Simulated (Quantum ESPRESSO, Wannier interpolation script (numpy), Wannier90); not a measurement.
# 1T WS2 monolayer: spin Hall conductivity from Wannier functions, part 2 of 3

Aim: the intrinsic spin Hall conductivity of 1T WS2 monolayer and its change with filling.

Quantum ESPRESSO and Wannier90; PBE, plane waves, spinors with spin–orbit coupling; Wannier interpolation.

So far. Step 3 (Relaxation): Over 9 geometries the lattice constant goes from 3.242 to 3.212 Å and the thickness between the outer atoms from 3.10 to 3.15 Å; the total force ends at 0.0025 eV/Å. Step 4 (Self-consistent run): The run, held to time reversal, converged; its Fermi energy lies at 1.39 eV on this program's zero.

### 8. Wannier90

Level of this step: PBE plane-wave DFT on spinors with spin-orbit coupling, PseudoDojo norm-conserving fully relativistic potentials; Wannier functions (Wannier90).

Wannier90 first disentangles the subspace, then fixes the gauge.

Input file w.win:

```
num_wann = 28
num_bands = 94
exclude_bands = 1-8
dis_win_max = 23.05
dis_froz_max = 4.39
dis_num_iter = 200
dis_conv_tol = 1e-7
dis_mix_ratio = 0.8
num_iter = 200
conv_tol = 1e-6
conv_window = 4
num_print_cycles = 50
guiding_centres = true
spinors = true
spn_formatted = true
write_u_matrices = true
begin projections
f=-0.000000,-0.000000,0.500000:s;d
f=0.333333,0.666667,0.598023:s;p
f=0.666667,0.333333,0.401977:s;p
end projections
begin unit_cell_cart
ang
 3.21180555 0.00000000 0.00000000
 -1.60590278 2.78150520 0.00000000
 0.00000000 0.00000000 16.08000000
end unit_cell_cart
begin atoms_frac
W -0.00000000 -0.00000000 0.50000000
S 0.33333333 0.66666667 0.59802339
S 0.66666667 0.33333333 0.40197661
end atoms_frac
mp_grid = 5 5 1
begin kpoints
 0.0000000000 0.0000000000 0.0000000000
 0.0000000000 0.2000000000 0.0000000000
 0.0000000000 0.4000000000 0.0000000000
 ... (the rest of the uniform mesh)
end kpoints
```

The run is started by

```bash
> OMP_NUM_THREADS=1 mpirun -n 4 wannier90.x w > wannier90.out
```

Output:

```text
[excerpt: banners, tables of k-points and intermediate centres left out]
                                    SYSTEM
                                    ------
                              Lattice Vectors (Ang)
                    a_1     3.211806   0.000000   0.000000
                    a_2    -1.605903   2.781505   0.000000
                    a_3     0.000000   0.000000  16.080000
                   Unit Cell Volume:     143.65315  (Ang^3)
                        Reciprocal-Space Vectors (Ang^-1)
                    b_1     1.956278   1.129458  -0.000000
                    b_2     0.000000   2.258916   0.000000
                    b_3     0.000000  -0.000000   0.390745
 *----------------------------------------------------------------------------*
 |   Site       Fractional Coordinate          Cartesian Coordinate (Ang)     |
 +----------------------------------------------------------------------------+
 | w    1   0.00000   0.00000   0.50000   |    0.00000   0.00000   8.04000    |
 | s    1   0.33333   0.66667   0.59802   |   -0.00000   1.85434   9.61622    |
 | s    2   0.66667   0.33333   0.40198   |    1.60590   0.92717   6.46378    |
 *----------------------------------------------------------------------------*
                                ------------
                                K-POINT GRID
                                ------------
             Grid size =  5 x  5 x  1      Total points =   25
 *---------------------------------- MAIN ------------------------------------*
 |  Number of Wannier Functions               :                28             |
 |  Number of Objective Wannier Functions     :                28             |
[... cut ...]
[... further iterations ...]
    100    -0.337E-02     0.0670910031       39.3885055983       1.70  <-- CONV
    150    -0.132E-02     0.0623367540       39.3078650983       2.02  <-- CONV
    200    -0.877E-03     0.0399290909       39.2735094280       2.35  <-- CONV
 Final State
  WF centre and spread    1  (  0.000000, -0.000000, -8.040000 )     1.79543269
  WF centre and spread    2  (  0.000000,  0.000000,  8.040000 )     1.79543266
  WF centre and spread    3  (  0.000000, -0.000000, -8.040000 )     2.03444370
  WF centre and spread    4  (  0.000000,  0.000000,  8.040000 )     2.03444505
  WF centre and spread    5  (  0.000000, -0.000000, -8.040000 )     1.56262070
  WF centre and spread    6  (  0.000000,  0.000000,  8.040000 )     1.56262070
  WF centre and spread    7  (  0.000000, -0.000000,  8.040000 )     1.56785621
  WF centre and spread    8  ( -0.000000,  0.000000, -8.040000 )     1.56785621
  WF centre and spread    9  (  0.000000, -0.000000, -8.040000 )     1.83705479
  WF centre and spread   10  (  0.000000, -0.000000,  8.040000 )     1.83705492
  WF centre and spread   11  (  0.000000, -0.000000,  8.040000 )     1.63750833
  WF centre and spread   12  ( -0.000000,  0.000000, -8.040000 )     1.63750753
  WF centre and spread   13  (  0.052262,  1.825674, -6.948262 )     1.18787726
  WF centre and spread   14  (  0.052262,  1.825674, -6.948262 )     1.18787725
  WF centre and spread   15  (  0.013278,  2.335170, -6.341873 )     1.13825955
  WF centre and spread   16  (  0.013278,  2.335170, -6.341873 )     1.13825957
  WF centre and spread   17  ( -0.439923,  1.656085, -6.352297 )     1.13955926
  WF centre and spread   18  ( -0.439923,  1.656086, -6.352298 )     1.13955932
  WF centre and spread   19  (  0.372729,  1.601160, -6.252119 )     1.13522287
  WF centre and spread   20  (  0.372728,  1.601159, -6.252119 )     1.13522290
  WF centre and spread   21  (  1.553640,  0.955831,  6.948262 )     1.18787725
  WF centre and spread   22  (  1.553641,  0.955831,  6.948262 )     1.18787722
  WF centre and spread   23  (  1.592625,  0.446335,  6.341873 )     1.13825956
  WF centre and spread   24  (  1.592625,  0.446335,  6.341873 )     1.13825954
  WF centre and spread   25  (  2.045826,  1.125419,  6.352298 )     1.13955933
  WF centre and spread   26  (  2.045826,  1.125420,  6.352298 )     1.13955927
  WF centre and spread   27  (  1.233175,  1.180346,  6.252118 )     1.13522289
  WF centre and spread   28  (  1.233175,  1.180346,  6.252119 )     1.13522286
  Sum of centres and spreads ( 12.847222, 22.252042, -0.000000 )    39.27350939
         Spreads (Ang^2)       Omega I      =    33.830270234
        ================       Omega D      =     0.023505021
                               Omega OD     =     5.419734172
    Final Spread (Ang^2)       Omega Total  =    39.273509428
 Writing checkpoint file w.chk... done
 *---------------------------------------------------------------------------*
 |                               PLOTTING                                    |
 *---------------------------------------------------------------------------*
 *===========================================================================*
 *===========================================================================*
 All done: wannier90 exiting
```

Read from the output:

* gauge-invariant spread: 33.83 Å²
* diagonal spread: 0.02351 Å²
* off-diagonal spread: 5.420 Å²
* total spread: 39.27 Å²

### 9. Check of the interpolation

Before any sum the model is held against the path.

Input file w.win:

```
(the same file with)
geninterp = true
```

The run is started by

```bash
> OMP_NUM_THREADS=1 postw90.x w > geninterp.out
```

Output:

```text
[excerpt: banners, tables of k-points and intermediate centres left out]
                                    SYSTEM
                                    ------
                              Lattice Vectors (Ang)
                    a_1     3.211806   0.000000   0.000000
                    a_2    -1.605903   2.781505   0.000000
                    a_3     0.000000   0.000000  16.080000
                   Unit Cell Volume:     143.65315  (Ang^3)
                        Reciprocal-Space Vectors (Ang^-1)
                    b_1     1.956278   1.129458  -0.000000
                    b_2     0.000000   2.258916   0.000000
                    b_3     0.000000  -0.000000   0.390745
 *----------------------------------------------------------------------------*
 |   Site       Fractional Coordinate          Cartesian Coordinate (Ang)     |
 +----------------------------------------------------------------------------+
 | w    1   0.00000   0.00000   0.50000   |    0.00000   0.00000   8.04000    |
 | s    1   0.33333   0.66667   0.59802   |   -0.00000   1.85434   9.61622    |
 | s    2   0.66667   0.33333   0.40198   |    1.60590   0.92717   6.46378    |
 *----------------------------------------------------------------------------*
 *-------------------------------- POSTW90 -----------------------------------*
 |  Number of Wannier Functions               :                28             |
 |  Number of electrons per state             :                 1             |
 |  Scissor shift applied to conduction bands :             0.000             |
 |  Number of valence bands                   :       not defined             |
 |  Fermi energy (eV)                         :             0.000             |
 |  Output verbosity (1=low, 5=high)          :                 1             |
[... cut ...]
 *----------------------------------------------------------------------------*
 *----------------------------------------------------------------------------*
 *------------------------Generic Band Interpolation--------------------------*
 |  Compute Properties at given k-points      :                 T             |
 |  Calculate band gradients                  :                 F             |
 |  Write data into a single file             :                 T             |
 *----------------------------------------------------------------------------*
 *---------------------------------- K-MESH ----------------------------------*
 +----------------------------------------------------------------------------+
 |                    Distance to Nearest-Neighbour Shells                    |
 |                    ------------------------------------                    |
 |          Shell             Distance (Ang^-1)          Multiplicity         |
 |          -----             -----------------          ------------         |
 +----------------------------------------------------------------------------+
 | The b-vectors are chosen automatically                                     |
 | The following shells are used:                       1,  2                 |
 +----------------------------------------------------------------------------+
 |                        Shell   # Nearest-Neighbours                        |
 |                        -----   --------------------                        |
 |                          1               2                                 |
 |                          2               6                                 |
 +----------------------------------------------------------------------------+
 | Completeness relation is fully satisfied [Eq. (B1), PRB 56, 12847 (1997)]  |
 +----------------------------------------------------------------------------+
 |                  b_k Vectors (Ang^-1) and Weights (Ang^2)                  |
 |                  ----------------------------------------                  |
 |            No.         b_k(x)      b_k(y)      b_k(z)        w_b           |
 |            ---        --------------------------------     --------        |
 +----------------------------------------------------------------------------+
 |                           b_k Directions (Ang^-1)                          |
 |                           -----------------------                          |
 |            No.           x           y           z                         |
 |            ---        --------------------------------                     |
 +----------------------------------------------------------------------------+
 Reading restart information from file w.chk :
 written on   at 23:59:47 ... done
 *---------------------------------------------------------------------------*
 |                      Generic Band Interpolation routines                  |
 *---------------------------------------------------------------------------*
 |                                All done.                                  |
 *---------------------------------------------------------------------------*
 *===========================================================================*
 *===========================================================================*
 All done: postw90 exiting
```

Wannier model against the run's bands. The electronic bands at the labelled points (eV, zero at the Fermi level; # counts the bands kept):

```
point    #11    #12    #13    #14    #15    #16    #17    #18
    Γ  -0.79  -0.79  -0.66  -0.66  -0.58  -0.58  -0.53  -0.53
    M  -2.15  -2.15  -1.93  -1.93   1.40   1.40   2.02   2.02
    K  -4.18  -4.18   0.56   0.56   0.71   0.71   1.09   1.09
    Γ  -0.79  -0.79  -0.66  -0.66  -0.58  -0.58  -0.53  -0.53
```

The same for DFT:

```
point    #11    #12    #13    #14    #15    #16    #17    #18
    Γ  -0.79  -0.79  -0.66  -0.66  -0.58  -0.58  -0.53  -0.53
    M  -2.17  -2.17  -1.98  -1.98   1.53   1.53   2.32   2.32
    K  -3.98  -3.98   0.53   0.53   0.63   0.63   0.99   0.99
    Γ  -0.79  -0.79  -0.66  -0.66  -0.58  -0.58  -0.53  -0.53
```

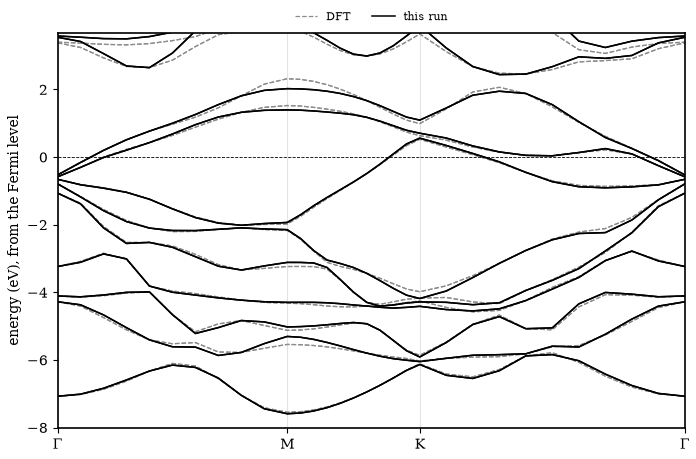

Electronic bands along the path; dashed: DFT.

Numbers from this step:

* miss along the path near the Fermi energy, r.m.s.: 0.0412 eV
* miss along the path near the Fermi energy, largest: 0.1296 eV

### 10. Berry-phase sums

The spin Berry curvature peaks sharply where spin–orbit coupling splits states near the Fermi energy, so the sum is repeated on finer meshes, and a temperature smooths the occupation step.

A script takes Wannier90's subspace and gauge as they are, with no iterations of its own, and reads the exact spin matrices. Pairs of states closer than 0.02 eV are damped in the spin and orbital sums (the key broadening serves the optics alone). Meshes are rounded to multiples of the Wannier mesh, and the results are averaged over the point group, which imposes its zeros and equalities. The cell holds 16.1 Å along the normal, vacuum included. Logs give S/cm of that cell; tables and results give the sheet's conductance, and components with a current or field along the normal have no meaning.

Input file berry.in:

```
seed = w
model = wannier90
reduce_mesh = true
fermi_energy = 1.38827
temperature = 100
threads = 4
electrons = 18
meshes = 60 60 1  125 125 1  190 190 1
outer_window = -14.24 23.05
frozen_window = -14.24 4.39
broadening = 0.2
filled_bands = 18
```

The run is started by

```bash
> python berry.py berry.in
```

Output:

```text
Wannier interpolation of Berry-phase quantities

 bands 94, functions 28, k-points 25 (5 5 1), neighbours 8
 states in the outer window: 76 to 92; frozen: 22 to 24
 subspace: Omega_I = 33.8303 A^2 [...]; least singular value of the projections 2.76e-01; [...]; share on the trial orbitals 0.9609
 total spread 39.2735 A^2
   n      centre (A)                     spread (A^2)
   1    0.0000    0.0000    8.0400     1.7954
   2    0.0000    0.0000    8.0400     1.7954
   3    0.0000    0.0000    8.0400     2.0344
   4    0.0000    0.0000    8.0400     2.0344
   5    0.0000    0.0000    8.0400     1.5626
   6    0.0000    0.0000    8.0400     1.5626
[...]
sums are averaged over 24 operations of the point group (12 with time reversal)
 Fermi level of the model for 18 electrons at 100 K: 1.3943 eV (+6 meV from the typed one)
 model ready after 1 s

 anomalous Hall conductivity at the Fermi level (S/cm)
   mesh            T = 0: yz          zx          xy    |  T: yz          zx          xy       seconds   points summed
   60   60    1          0.0         0.0         0.0  |         0.0         0.0         0.0       1.2      3600
  125  125    1          0.0         0.0         0.0  |         0.0         0.0         0.0       0.6      1625
  190  190    1          0.0         0.0         0.0  |         0.0         0.0         0.0       1.2      3500
 mesh 60 60 1: spin Hall z:xy x:yz y:zx    -120.6      -8.7      -9.8; orbital    -894.7      92.3    1551.0; Nernst   0.000   0.000   0.000
 mesh 125 125 1: spin Hall z:xy x:yz y:zx    -156.0      -9.1     -10.1; orbital    -859.2      91.3    1499.9; Nernst   0.000   0.000   0.000
 mesh 190 190 1: spin Hall z:xy x:yz y:zx    -157.2      -9.1     -10.2; orbital    -856.5      91.5    1495.8; Nernst   0.000   0.000   0.000
 largest part removed by the averaging on the shifted mesh 60 60 1 (noise of model and mesh): ahc 0, shc 11, ohc 56

 at the Fermi level, T = 100 K: states below 17.999, density of states 0.869 /eV a cell
[...]
plasma energies xx yy zz (eV):    2.439    2.439    0.000
[...]
spin Hall conductivity ((hbar/e) S/cm); rows current, columns field
   x       -69.9        0.0        0.0
             0.0       69.9       -9.1
             0.0       10.2        0.0
   y         0.0       69.9        9.1
            69.9        0.0        0.0
           -10.2        0.0        0.0
   z         0.0     -157.2        0.0
           157.2        0.0        0.0
             0.0        0.0        0.0
 orbital (atom-centred) Hall conductivity ((hbar/e) S/cm); rows current, columns field
   x       177.7        0.0        0.0
             0.0     -177.7       91.5
             0.0    -1495.8        0.0
   y         0.0     -177.7      -91.5
          -177.7        0.0        0.0
          1495.8        0.0        0.0
   z         0.0     -856.5        0.0
           856.5        0.0        0.0
             0.0        0.0        0.0
[...]
hybrid Wannier centres of the lowest 18 bands of the model
   normal  place   least direct gap (eV)   Z2
   b3      0.0          0.073                  1

 done after 5 s
```

Run time: 5.1 s. Hardware: 4 threads; peak memory 0.19 GiB.

The model follows the run's bands within 1.5 eV of the Fermi energy to 41 meV r.m.s. and 130 meV at worst, inside the 50 and 400 meV that were set as limits.

On the meshes from coarse to fine the spin Hall component z:xy at 100 K reads -0.501, -0.648 and -0.652 (hbar/e) e²/h. The last step changes it by under 1 %.

Hybrid Wannier centre against k along the second vector; 7 of 18 lines; values in fraction of the first vector:

```
k along the second vector       1      2      3      4      5      6      7
                      0.0   0.001  0.001   0.23   0.23  0.345  0.345  0.425
                      0.1   0.024  0.136  0.154  0.315   0.33  0.355  0.356
                      0.2   0.063  0.156  0.179  0.321  0.333   0.36  0.363
                      0.3   0.133  0.163  0.252  0.315  0.325  0.361   0.37
                      0.4   0.083  0.175  0.218   0.34  0.345  0.355  0.364
                      0.5   0.189  0.189  0.352  0.352  0.363  0.363  0.424
                      0.6  0.0830  0.175  0.218   0.34  0.345  0.355  0.364
                      0.7   0.133  0.163  0.252  0.315  0.325  0.361   0.37
                      0.8   0.063  0.156  0.179  0.321  0.333   0.36  0.363
                      0.9   0.024  0.136  0.154  0.315   0.33  0.355  0.356
                      1.0   0.001  0.001   0.23   0.23  0.345  0.345  0.425
```

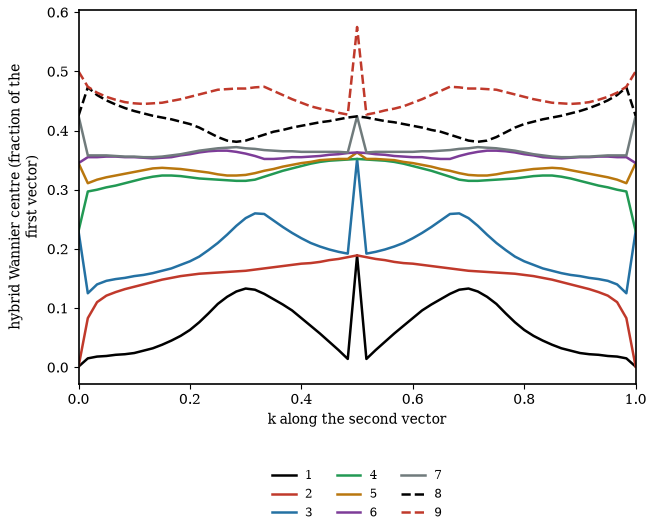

Hybrid Wannier centre, plotted against k along the second vector.

The lowest 18 bands of the model come within 73 meV of the next, too close against the model's miss for its index to be trusted.

T = 100 K, mesh [190, 190, 1]. Table of spin Hall conductivity, z:xy by shift of the Fermi energy, zero at the neutral filling:

```
shift of the Fermi energy (eV)  spin Hall conductivity, z:xy ((hbar/e) e²/h)
                          -1.4                                        -0.573
                          -1.2                                        -0.811
                          -1.0                                        -0.687
                          -0.8                                        -0.132
                          -0.6                                        -0.290
                          -0.4                                        -0.386
                          -0.2                                        -0.452
                           0.0                                        -0.652
                           0.2                                        -0.835
                           0.4                                         -1.28
                           0.6                                        -0.857
                           0.8                                         0.015
                           1.0                                         0.368
                           1.2                                         0.575
                           1.4                                         0.520
```

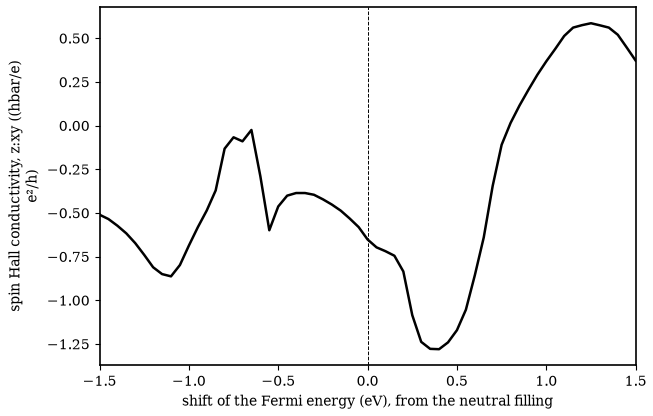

Spin Hall conductivity, z:xy, plotted against shift of the Fermi energy.

(Continued in part 3 of 3.)

[Logs and program files are shortened in this print: banners, set-up blocks, solver, clock and traceback lines can be left out without a mark of their own.]

[Logs are printed without paths, hosts, clocks, repeated set-up lines and the standing remarks that a program may print on its own settings, such as how far it seeks lower states.]

[Hosts, paths, dates, database ids (printed as entryN), source tags and the programs' standing remarks are cut or masked in the printed files.]

[Where a cell is said to come from a database of computed structures, the database is the Materials Project.]

[Lattice constants of own cells that a recipe calls measured were typed without a cited source.]

[This study's Quantum ESPRESSO runs used version 7.5.]
